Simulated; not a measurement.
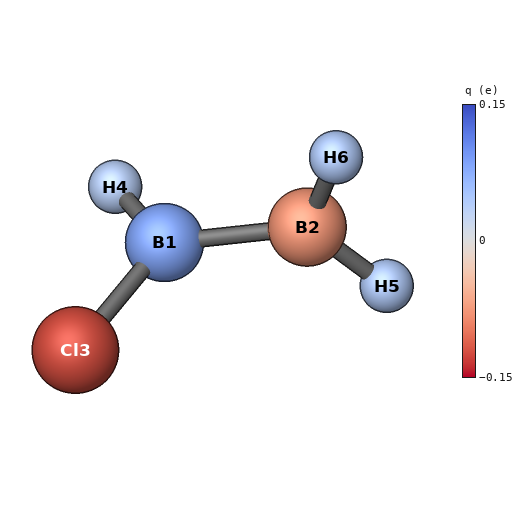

Atoms are coloured by their Mulliken charges. Computed geometry: PBE0-D4/def2-TZVP optimisation. No frequency run is at hand to confirm it as a minimum. Level of theory: RKS PBE0-D4/def2-TZVP.

List the Mulliken charges.

```tsv
atom	value (e)
B1	0.08
B2	−0.08
Cl3	−0.12
H4	0.04
H5	0.04
H6	0.04
```

Mulliken values depend strongly on the basis set and can even reverse the polarity of a bond.

The PBE0-D4/def2-TZVP run behind this (6 atoms in its input) needed 9 s of wall time on 2 threads of Intel Xeon 6975P-C. The host was shared, so the time is rough. The program was a development build.
